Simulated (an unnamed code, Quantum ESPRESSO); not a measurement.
# Tuning the work function of Fe(100), part 4 of 9

Aim: how a monolayer of each of several elements shifts the work function of Fe(100).

Quantum ESPRESSO 7.5; plane-wave DFT, PBE, GBRV ultrasoft pseudopotentials; geometry by the unnamed code with PAW datasets.

So far. Step 4 (Projected density of states, clean face): The atomic orbitals miss 0.5 % of the occupied states; for empty states the projections can miss much more. Step 5 (Geometry from the unnamed code, O overlayer): The relaxation lowers the energy by 40 meV an atom. Held were the atoms numbered 1, 2 and 3; the forces quoted are those on the free ones.

## 6. Ground state, O overlayer

Level of this step: plane-wave DFT, PBE, GBRV ultrasoft pseudopotentials (Quantum ESPRESSO 7.5).

O.esm.in reads:

```
&control
  prefix = 'O.esm'
  outdir = './out'
  pseudo_dir = './pseudo'
  calculation = 'scf'
  tprnfor = .true.
/
&system
  ibrav = 0
  nat = 6
  ntyp = 2
  ecutwfc = 40
  ecutrho = 200
  occupations = 'smearing'
  smearing = 'mv'
  degauss = 0.02
  assume_isolated = 'esm'
  esm_bc = 'bc1'
  nspin = 2
  starting_magnetization(1) = 0.42
/
&electrons
  conv_thr = 1e-07
  mixing_beta = 0.4
  electron_maxstep = 120
  mixing_mode = 'local-TF'
/
ATOMIC_SPECIES
  Fe  55.8450  fe_pbe_v1.5.uspp.F.UPF
  O   15.9990  o_pbe_v1.2.uspp.F.UPF
CELL_PARAMETERS angstrom
  2.87000000000000 0.00000000000000 0.00000000000000
  0.00000000000000 2.87000000000000 0.00000000000000
  0.00000000000000 0.00000000000000 24.74000000000000
ATOMIC_POSITIONS crystal
  Fe  0.000000000000 0.000000000000 -0.127391720934
  Fe  0.500000000000 0.500000000000 -0.069388487334
  Fe  0.000000000000 0.000000000000 -0.011385253634
  Fe  0.500000000000 0.500000000000 0.045160542455
  Fe  0.000000000000 0.000000000000 0.110127967126
  O   0.500000000000 0.500000000000 0.127391720934
K_POINTS automatic
  8 8 1 0 0 0
```

Launch:

```
$ OMP_NUM_THREADS=1 mpirun -n 4 pw.x -nk 4 -in O.esm.in > O.esm.out
```

The log of the run:

```text
[banner, memory and clock lines left out]
Program PWSCF v.7.5 starts

          URL

     Message from routine setup:
     using ibrav=0 with symmetry is DISCOURAGED, use correct ibrav instead

     G-vector sticks info

     bravais-lattice index     =            0
     lattice parameter (alat)  =       5.4235  a.u.
     unit-cell volume          =    1375.1817 (a.u.)^3
     number of atoms/cell      =            6
     number of atomic types    =            2
     number of electrons       =        86.00
     number of Kohn-Sham states=           52
     kinetic-energy cutoff     =      40.0000  Ry
     charge density cutoff     =     200.0000  Ry
     scf convergence threshold =      1.0E-07
     mixing beta               =       0.4000
     number of iterations used =            8  local-TF  mixing
     Exchange-correlation= SLA  PW   PBE  PBE
                           (   1   4   3   4   0   0   0)

     Effective Screening Medium Method
     Boundary Conditions: Vacuum-Slab-Vacuum
     total charge in unit cell        =   0.0000
     grid points for fit at edges     =        4

     celldm(1)=   5.423514  celldm(2)=   0.000000  celldm(3)=   0.000000
     celldm(4)=   0.000000  celldm(5)=   0.000000  celldm(6)=   0.000000

     crystal axes: (cart. coord. in units of alat)
               a(1) = (   1.000000   0.000000   0.000000 )
               a(2) = (   0.000000   1.000000   0.000000 )
               a(3) = (   0.000000   0.000000   8.620209 )

     reciprocal axes: (cart. coord. in units 2 pi/alat)
               b(1) = (  1.000000  0.000000  0.000000 )
               b(2) = (  0.000000  1.000000  0.000000 )
               b(3) = (  0.000000  0.000000  0.116006 )

     PseudoPot. # 1 for Fe read from file:
     ./pseudo/fe_pbe_v1.5.uspp.F.UPF
     Pseudo is Ultrasoft + core correction, Zval = 16.0
     Generated by new atomic code, or converted to UPF format
     Using radial grid of  861 points,  6 beta functions with:
                l(1) =   0
                l(2) =   0
                l(3) =   1
                l(4) =   1
                l(5) =   2
                l(6) =   2
     Q(r) pseudized with  8 coefficients,  rinner =    1.000   1.000   1.000
                                                       1.000   1.000

     PseudoPot. # 2 for O  read from file:
     ./pseudo/o_pbe_v1.2.uspp.F.UPF
     Pseudo is Ultrasoft + core correction, Zval =  6.0
     Generated by new atomic code, or converted to UPF format
     Using radial grid of  737 points,  5 beta functions with:
                l(1) =   0
                l(2) =   0
                l(3) =   1
                l(4) =   1
                l(5) =   2
     Q(r) pseudized with  8 coefficients,  rinner =    0.900   0.900   0.900
                                                       0.900   0.900

     atomic species   valence    mass     pseudopotential
     Fe               16.00    55.84500     Fe( 1.00)
     O                 6.00    15.99900     O ( 1.00)

     Starting magnetic structure
     atomic species   magnetization
     Fe              0.420
     O               0.000

      8 Sym. Ops. (no inversion) found

   Cartesian axes

     site n.     atom                  positions (alat units)
         1        Fe     tau(   1) = (   0.0000000   0.0000000  -1.0981433  )
         2        Fe     tau(   2) = (   0.5000000   0.5000000  -0.5981433  )
         3        Fe     tau(   3) = (   0.0000000   0.0000000  -0.0981433  )
         4        Fe     tau(   4) = (   0.5000000   0.5000000   0.3892933  )
         5        Fe     tau(   5) = (   0.0000000   0.0000000   0.9493261  )
         6        O      tau(   6) = (   0.5000000   0.5000000   1.0981433  )

     number of k points=    15  Marzari-Vanderbilt smearing, width (Ry)=  0.0200
                       cart. coord. in units 2pi/alat
        k(    1) = (   0.0000000   0.0000000   0.0000000), wk =   0.0156250
        k(    2) = (   0.0000000   0.1250000   0.0000000), wk =   0.0625000
        k(    3) = (   0.0000000   0.2500000   0.0000000), wk =   0.0625000
        k(    4) = (   0.0000000   0.3750000   0.0000000), wk =   0.0625000
        k(    5) = (   0.0000000  -0.5000000   0.0000000), wk =   0.0312500
        k(    6) = (   0.1250000   0.1250000   0.0000000), wk =   0.0625000
        k(    7) = (   0.1250000   0.2500000   0.0000000), wk =   0.1250000
        k(    8) = (   0.1250000   0.3750000   0.0000000), wk =   0.1250000
        k(    9) = (   0.1250000  -0.5000000   0.0000000), wk =   0.0625000
        k(   10) = (   0.2500000   0.2500000   0.0000000), wk =   0.0625000
        k(   11) = (   0.2500000   0.3750000   0.0000000), wk =   0.1250000
        k(   12) = (   0.2500000  -0.5000000   0.0000000), wk =   0.0625000
        k(   13) = (   0.3750000   0.3750000   0.0000000), wk =   0.0625000
        k(   14) = (   0.3750000  -0.5000000   0.0000000), wk =   0.0625000
        k(   15) = (  -0.5000000  -0.5000000   0.0000000), wk =   0.0156250

     Dense  grid:    65675 G-vectors     FFT dimensions: (  25,  25, 216)

     Smooth grid:    46969 G-vectors     FFT dimensions: (  24,  24, 192)

     Check: negative core charge=   -0.000029
     Generating pointlists ...
     new r_m :   0.2924 (alat units)  1.5858 (a.u.) for type    1
     new r_m :   0.2924 (alat units)  1.5858 (a.u.) for type    2

     Initial potential from superposition of free atoms

     starting charge      81.0000, renormalised to      86.0000

     negative rho (up, down):  4.046E-04 1.685E-04
     Starting wfcs are   69 randomized atomic wfcs

     Self-consistent Calculation

     iteration #  1     ecut=    40.00 Ry     beta= 0.40
     Davidson diagonalization with overlap
     c_bands:  4 eigenvalues not converged
     ethr =  1.00E-02,  avg # of iterations = 15.8

     negative rho (up, down):  1.996E-01 2.804E-02

     total energy              =   -1270.84192175 Ry
     estimated scf accuracy    <     650.00386715 Ry

     total magnetization       =     3.88 Bohr mag/cell
     absolute magnetization    =     7.23 Bohr mag/cell

     iteration #  2     ecut=    40.00 Ry     beta= 0.40
     Davidson diagonalization with overlap
     ethr =  1.00E-02,  avg # of iterations = 12.6

     negative rho (up, down):  9.107E-02 2.493E-02

     total energy              =   -1279.46606955 Ry
     estimated scf accuracy    <      44.65297186 Ry

     total magnetization       =     9.23 Bohr mag/cell
     absolute magnetization    =    10.67 Bohr mag/cell

     iteration #  3     ecut=    40.00 Ry     beta= 0.40
[...]
-1.7235  -1.6005  -1.2981  -1.2065

          k = 0.0000-0.5000 0.0000 (  5878 PWs)   bands (ev):

   -89.6437 -89.3714 -89.1878 -89.1643 -89.0777 -55.8453 -55.8213 -55.7532
   -55.5934 -55.5694 -55.4545 -55.4383 -55.4162 -55.3093 -55.2914 -55.2813
   -55.2591 -55.1866 -55.1364 -55.1039 -22.9945 -11.5417  -9.4822  -9.0943
    -7.8965  -7.7801  -6.9416  -6.8357  -5.6209  -5.2486  -5.1131  -5.0500
    -4.7209  -4.5989  -4.1630  -4.1385  -3.8183  -3.7602  -3.3286  -3.3103
    -3.2343  -2.8175  -2.7495  -2.6163  -2.6024  -2.5460  -2.2001  -1.7845
    -1.6542  -1.5672  -1.5466  -1.5441

          k = 0.1250 0.1250 0.0000 (  5909 PWs)   bands (ev):

   -89.6480 -89.3785 -89.2006 -89.1690 -89.0663 -55.8222 -55.7762 -55.7750
   -55.5736 -55.4977 -55.4951 -55.3925 -55.3649 -55.3615 -55.2951 -55.2744
   -55.2639 -55.1374 -55.1229 -55.1175 -23.5415 -11.2448  -9.9666  -8.8445
    -8.5490  -8.5010  -7.1326  -6.4876  -6.4845  -5.8156  -5.0975  -4.6443
    -4.5897  -4.5777  -4.1775  -4.1153  -3.9530  -3.9409  -3.7668  -3.3926
    -3.2328  -3.2240  -2.9663  -2.7681  -2.7333  -2.5963  -2.5623  -2.2007
    -2.0401  -1.8750  -1.8448  -1.3075

          k = 0.1250 0.2500 0.0000 (  5907 PWs)   bands (ev):

   -89.6459 -89.3753 -89.1950 -89.1672 -89.0703 -55.8207 -55.8038 -55.7710
   -55.5777 -55.5271 -55.4871 -55.4079 -55.3873 -55.3469 -55.2951 -55.2819
   -55.2654 -55.1517 -55.1247 -55.1162 -23.3185 -10.6147  -9.9581  -9.3175
    -8.8666  -8.0666  -6.7718  -6.3079  -6.1356  -5.6567  -5.1891  -5.0229
    -4.8660  -4.7647  -4.5134  -4.0560  -3.9660  -3.7764  -3.5564  -3.3556
    -3.1751  -2.9994  -2.8903  -2.6959  -2.6179  -2.5773  -2.2778  -2.1308
    -2.0896  -1.9106  -1.7163  -1.0197

          k = 0.1250 0.3750 0.0000 (  5881 PWs)   bands (ev):

   -89.6438 -89.3721 -89.1894 -89.1648 -89.0748 -55.8317 -55.8192 -55.7664
   -55.5848 -55.5542 -55.4763 -55.4314 -55.4034 -55.3304 -55.3028 -55.2878
   -55.2588 -55.1647 -55.1333 -55.1135 -23.0804 -11.0244  -9.5827  -9.1341
    -8.6754  -7.4552  -6.6315  -6.4778  -5.8706  -5.4130  -5.2784  -5.1563
    -4.8852  -4.8500  -4.6619  -4.2839  -3.9366  -3.6695  -3.3310  -3.2610
    -3.0511  -2.9128  -2.7797  -2.7120  -2.5920  -2.3322  -2.1994  -1.9838
    -1.8306  -1.6687  -1.5335  -0.5987

          k = 0.1250-0.5000 0.0000 (  5844 PWs)   bands (ev):

   -89.6429 -89.3707 -89.1871 -89.1635 -89.0769 -55.8429 -55.8189 -55.7645
   -55.5884 -55.5649 -55.4699 -55.4433 -55.4102 -55.3238 -55.3050 -55.2906
   -55.2528 -55.1736 -55.1354 -55.1131 -22.9767 -11.3462  -9.4474  -9.1394
    -7.7076  -7.5606  -6.7506  -6.6602  -5.7914  -5.3717  -5.2862  -5.2258
    -4.9685  -4.6784  -4.5633  -4.2539  -3.9196  -3.7565  -3.2228  -3.2000
    -2.9782  -2.8452  -2.6952  -2.5934  -2.5008  -2.3077  -2.3058  -1.9797
    -1.5006  -1.4177  -1.2915  -0.9104

          k = 0.2500 0.2500 0.0000 (  5898 PWs)   bands (ev):

   -89.6439 -89.3727 -89.1909 -89.1652 -89.0721 -55.8177 -55.7992 -55.7980
   -55.5741 -55.5260 -55.5126 -55.4060 -55.3921 -55.3737 -55.3092 -55.2800
   -55.2663 -55.1553 -55.1246 -55.1227 -23.1636 -10.3152  -9.7169  -9.3669
    -8.9344  -7.5227  -6.3731  -5.9418  -5.9244  -5.7399  -5.4875  -5.4417
    -5.1071  -5.0836  -4.9471  -4.4127  -3.8557  -3.7426  -3.3065  -3.1384
    -3.0798  -2.8985  -2.7264  -2.5201  -2.4539  -2.4268  -2.3198  -2.2774
    -1.9645  -1.7485  -1.6180  -0.3199

          k = 0.2500 0.3750 0.0000 (  5865 PWs)   bands (ev):

   -89.6419 -89.3701 -89.1869 -89.1628 -89.0742 -55.8266 -55.8142 -55.7934
   -55.5749 -55.5488 -55.5081 -55.4331 -55.4036 -55.3577 -55.3208 -55.2930
   -55.2596 -55.1534 -55.1346 -55.1283 -23.0021 -10.6418  -9.5955  -9.1655
    -8.1338  -6.9298  -6.3236  -6.1176  -5.9199  -5.6178  -5.5698  -5.4280
    -5.2567  -5.1598  -5.1503  -4.7791  -3.8139  -3.6184  -3.1126  -3.0131
    -2.9526  -2.8212  -2.5137  -2.4378  -2.3915  -2.2588  -2.1802  -2.0124
    -1.8398  -1.7500  -0.9295   0.5759

          k = 0.2500-0.5000 0.0000 (  5826 PWs)   bands (ev):

   -89.6411 -89.3690 -89.1853 -89.1618 -89.0751 -55.8374 -55.8136 -55.7912
   -55.5768 -55.5588 -55.5028 -55.4498 -55.4081 -55.3376 -55.3271 -55.3050
   -55.2567 -55.1516 -55.1388 -55.1330 -22.9330 -10.8433  -9.6608  -8.9115
    -7.3479  -7.0671  -6.3462  -6.2880  -6.0653  -5.5673  -5.5271  -5.4398
    -5.2038  -5.1310  -5.0979  -4.9176  -3.8315  -3.3070  -3.1116  -2.9262
    -2.8667  -2.8271  -2.4958  -2.4738  -2.1910  -2.1546  -2.1335  -2.0437
    -1.6230  -1.1422  -1.1306   0.1846

          k = 0.3750 0.3750 0.0000 (  5844 PWs)   bands (ev):

   -89.6400 -89.3681 -89.1845 -89.1608 -89.0736 -55.8230 -55.8212 -55.8069
   -55.5684 -55.5550 -55.5283 -55.4345 -55.4222 -55.3533 -55.3298 -55.2956
   -55.2722 -55.1611 -55.1421 -55.1276 -22.9222 -10.3305  -9.8796  -8.7938
    -7.5239  -6.7025  -6.3109  -5.9069  -5.8761  -5.8340  -5.6471  -5.5132
    -5.4680  -5.2596  -5.2148  -5.2128  -3.3652  -3.3641  -3.0113  -2.8429
    -2.7973  -2.7341  -2.3806  -2.3454  -2.2632  -2.2135  -2.0994  -1.7646
    -1.7571  -1.6238   0.0276   0.3057

          k = 0.3750-0.5000 0.0000 (  5842 PWs)   bands (ev):

   -89.6392 -89.3673 -89.1835 -89.1600 -89.0734 -55.8326 -55.8206 -55.8051
   -55.5677 -55.5627 -55.5311 -55.4425 -55.4248 -55.3459 -55.3195 -55.3100
   -55.2761 -55.1748 -55.1350 -55.1305 -22.8887 -10.2882  -9.9305  -8.5864
    -7.2434  -6.8263  -6.3294  -5.9912  -5.9154  -5.7496  -5.6740  -5.6424
    -5.4540  -5.4289  -5.0733  -5.0427  -3.2641  -2.9887  -2.8219  -2.8115
    -2.7372  -2.7334  -2.3371  -2.2556  -2.2041  -2.1016  -1.9862  -1.9782
    -1.7009  -0.9031  -0.8695   1.2138

          k =-0.5000-0.5000 0.0000 (  5792 PWs)   bands (ev):

   -89.6384 -89.3666 -89.1828 -89.1593 -89.0726 -55.8309 -55.8309 -55.8033
   -55.5673 -55.5673 -55.5390 -55.4346 -55.4346 -55.3536 -55.3019 -55.3019
   -55.2961 -55.1959 -55.1296 -55.1296 -22.8701 -10.0400 -10.0400  -8.4401
    -7.2659  -6.8276  -6.4071  -6.0022  -6.0022  -5.7470  -5.6432  -5.6432
    -5.5779  -5.5779  -4.8300  -4.8300  -2.9497  -2.8291  -2.7036  -2.6984
    -2.4740  -2.4739  -2.3180  -2.2685  -2.1741  -2.1398  -2.0737  -2.0100
    -1.7067  -0.8492  -0.8491   1.9482

     the Fermi energy is    -4.1181 ev

!    total energy              =   -1283.91800157 Ry
     estimated scf accuracy    <       0.00000002 Ry
     smearing contrib. (-TS)   =       0.00341068 Ry
     internal energy E=F+TS    =   -1283.92141225 Ry

     The total energy is F=E-TS. E is the sum of the following terms:
     one-electron contribution =   14521.71776830 Ry
     hartree contribution      =   -7277.56955083 Ry
     xc contribution           =    -153.49959985 Ry
     ewald contribution        =   -8374.57002987 Ry

     total magnetization       =    14.36 Bohr mag/cell
     absolute magnetization    =    14.99 Bohr mag/cell

     convergence has been achieved in  51 iterations

     negative rho (up, down):  4.991E-04 1.440E-03

     Forces acting on atoms (cartesian axes, Ry/au):

     atom    1 type  1   force =     0.00000000    0.00000000    0.01558812
     atom    2 type  1   force =     0.00000000    0.00000000   -0.01698760
     atom    3 type  1   force =     0.00000000    0.00000000   -0.00371136
     atom    4 type  1   force =     0.00000000    0.00000000   -0.00101270
     atom    5 type  1   force =     0.00000000    0.00000000    0.00124117
     atom    6 type  2   force =     0.00000000    0.00000000    0.00422601

     Total force =     0.023786     Total SCF correction =     0.001183

     XML data file, charge density, pseudopotentials, collected wavefunctions

Note: The following floating-point exceptions are signalling: IEEE_DIVIDE_BY_ZERO IEEE_UNDERFLOW_FLAG
Note: The following floating-point exceptions are signalling: IEEE_DIVIDE_BY_ZERO IEEE_UNDERFLOW_FLAG
Note: The following floating-point exceptions are signalling: IEEE_DIVIDE_BY_ZERO IEEE_UNDERFLOW_FLAG
Note: The following floating-point exceptions are signalling: IEEE_DIVIDE_BY_ZERO IEEE_UNDERFLOW_FLAG
```

This step gave:

| Quantity | Value |
| --- | --- |
| free energy | -17468.5943 eV |
| Fermi energy | -4.118 eV |
| magnetization | 14.36 μB |
| absolute magnetization | 14.99 μB |
| site moments | 2.832, 2.407, 2.523, 2.559, 3.095, 0.2396 μB |
| vacuum line at the lower end of the cell, over the Fermi level | 3.849 eV |
| vacuum line at the upper end of the cell, over the Fermi level | 4.387 eV |

The potential energy, planar mean oscillates, so the rows of the table below give means over windows of 1.49 Å about each position, cut where the curve ends. Its maxima inside the range that stand out by 2 % of the span (Å: eV): -2.4: -5.67, -1.0: -5.57, 0.5: -6.24, 1.9: -4.21. Its minima: -3.1: -16.8, -1.7: -16.9, -0.2: -16.7, 1.1: -16.8, 2.9: -22.8.

Electrostatic potential energy of an electron; zero at the Fermi level. Potential energy, planar mean against z; means over each step:

```csv
z (Å),"potential energy, planar mean (eV)"
-11.62,3.85
-10.13,3.85
-8.64,3.85
-7.15,3.84
-5.66,3.71
-4.17,-0.850
-2.68,-11.4
-1.19,-11.3
0.30,-11.8
1.79,-10.1
3.28,-11.7
4.77,4.05
6.26,4.38
7.75,4.39
9.24,4.39
10.73,4.39
12.22,4.39
```

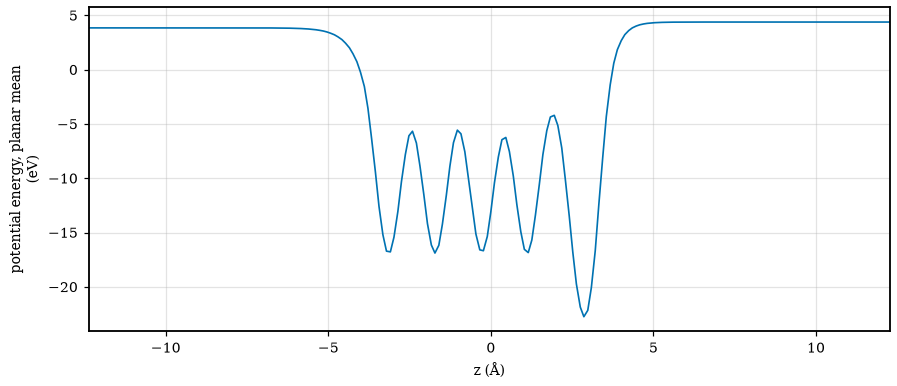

Potential energy, planar mean, plotted against z.

The covered face stands at 4.39 eV against 3.86 eV when clean.

Inside the slab this potential holds the local part of the pseudopotentials, which can be repulsive at the nuclei; only its value in the vacuum has a meaning of its own.

(Part 4 of 9 ends here.)

[Logs are printed without paths, hosts, clocks, repeated set-up lines and the standing remarks that a program may print on its own settings, such as how far it seeks lower states.]

[Hosts, paths, dates, database ids (printed as entryN), source tags and the programs' standing remarks are cut or masked in the printed files.]

[Maps of the electrostatic potential energy from the unnamed code leave out the sawtooth potential of an applied field or a dipole correction, so their vacuum need not be flat; planar profiles and work functions include it.]
